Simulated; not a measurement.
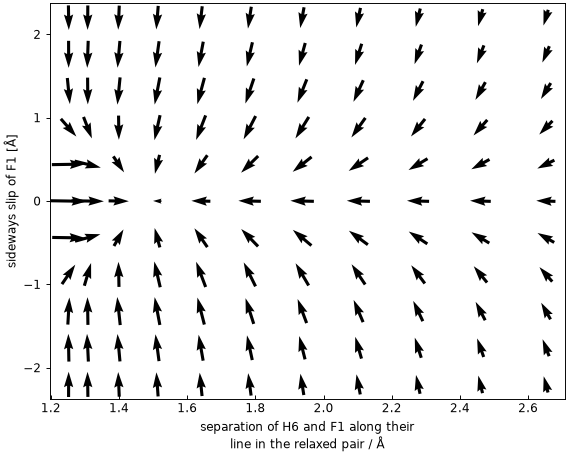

The pair F···CH₂O₂, charge −1. 
- The first coordinate is: separation of H6 and F1 along their line in the relaxed pair; the second: sideways slip of F1.
- Nothing is relaxed (both partners rigid).
- The grid has 11 × 11 points.
- Points are written as (first, second).
- Theory: RHF-MP2, frozen core/def2-TZVPD.

In the figure: arrows along the force (downhill), their lengths compressed.

The arrows alone are given. Where is the energy lowest?

The arrows converge at about (1.490 Å, 0.00 Å) (read from the interpolated surface).

The energy map of the same scan:

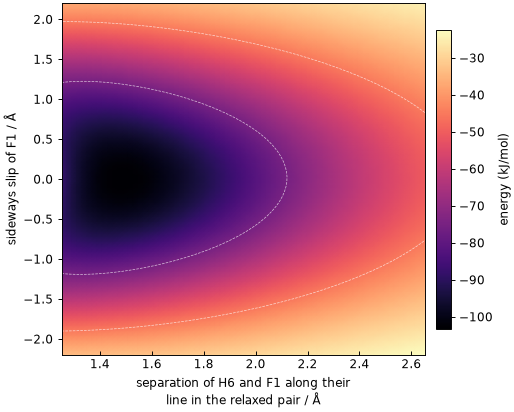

Energies are in kJ/mol, from the ion and the molecule far apart, frozen as in the relaxed pair, each in its own basis (no counterpoise correction); between grid points the surface is interpolated.

Time and hardware: the MP2/def2-TZVPD run behind this (6 atoms in its input) took 21 min of wall time on one thread of Arm Neoverse V2. The host was shared with other jobs. The program was a development build.
